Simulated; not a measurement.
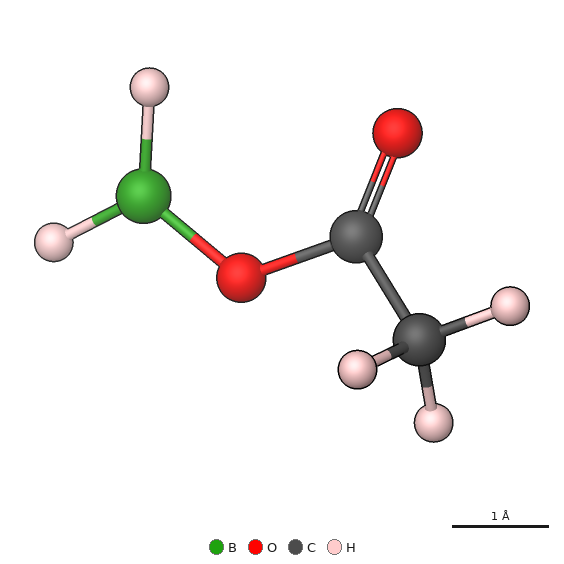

Starting geometry of the run.

Input file:

```yaml
crystal:
  periodic: [false, false, false]
  atoms:
    - {symbol: B, position_ang: [-0.349507, 1.777249, -0.869223]}
    - {symbol: O, position_ang: [-0.610691, 0.581859, -0.265739]}
    - {symbol: C, position_ang: [0.304136, -0.447596, -0.241682]}
    - {symbol: C, position_ang: [0.087071, -1.325664, 0.944914]}
    - {symbol: O, position_ang: [1.118278, -0.600395, -1.096930]}
    - {symbol: H, position_ang: [-1.268485, 2.536996, -0.921701]}
    - {symbol: H, position_ang: [0.745876, 2.025688, -1.269792]}
    - {symbol: H, position_ang: [0.175915, -0.737817, 1.860903]}
    - {symbol: H, position_ang: [0.809871, -2.137232, 0.943639]}
    - {symbol: H, position_ang: [-0.929363, -1.724087, 0.918410]}
basis:
  gaussian: {orbitals: "6-31G*"}
hamiltonian: {xc: {name: r2SCAN}}
md: {timestep: 1 fs, n_steps: 20, ensemble: nvt_nose_hoover, temperature: 500, initial_velocities: maxwell_boltzmann, seed: 837}
```

It was started with:

```sh
dft run in.yaml --threads 4 --pin off --events-out ev --progress --plain --max-ram 10444MiB
```

Result (its end):

```
mean field -6922.49988523 eV, -254.3971785433 hartree, gradient 9.6e-6 eV, S^2 0.000000; 1 other end points of the search recorded, 0 dependent functions left out
the calculation of the forces begins
reference -6922.49989166 eV, -254.3971787795 hartree; 19, 19 occupied and 66, 66 virtual orbitals, 965 factors
md step    20: t =    20.00 fs  T =   200.3 K  F+E_penalty+E_count = -6922.49988523 eV  E_kin = 0.207092 eV  conserved = -6922.29616527 eV  (51 SCF iters)
Total energy: -6922.49989166 eV, -254.3971787795 hartree
Atom 0 at    -0.296103     1.776039    -1.011327 Å, force     0.257456    -1.149471     0.691250 eV/Å
Atom 1 at    -0.665341     0.650965    -0.222934 Å, force     1.294812     0.482046    -0.102654 eV/Å
Atom 2 at     0.293996    -0.395967    -0.158378 Å, force    -0.473166    -1.056711    -1.185704 eV/Å
Atom 3 at     0.134233    -1.464767     0.938178 Å, force    -0.506510     1.454430    -1.366750 eV/Å
Atom 4 at     1.076008    -0.566754    -1.062304 Å, force     0.178970     0.276506     0.280546 eV/Å
Atom 5 at    -1.072023     2.661013    -0.954712 Å, force    -0.364656     0.249447    -0.115492 eV/Å
Atom 6 at     0.766847     1.824785    -1.607083 Å, force    -0.596840    -0.069844     0.366203 eV/Å
Atom 7 at     0.061539    -0.976706     1.879580 Å, force    -0.559758     0.221874     1.190428 eV/Å
Atom 8 at     1.039970    -2.028721     0.909695 Å, force     0.606854    -0.648105    -0.086018 eV/Å
Atom 9 at    -0.738052    -2.092329     0.686567 Å, force     0.162838     0.239828     0.328191 eV/Å
Dipole moment:    -0.134373    -0.144822     0.370436 e Å
```

Self-consistency was reached.

Time and hardware: the run behind this (10 atoms in its input) took 29 s of wall time on 4 threads of Arm Neoverse V1. The host was shared, and the program was a development build.
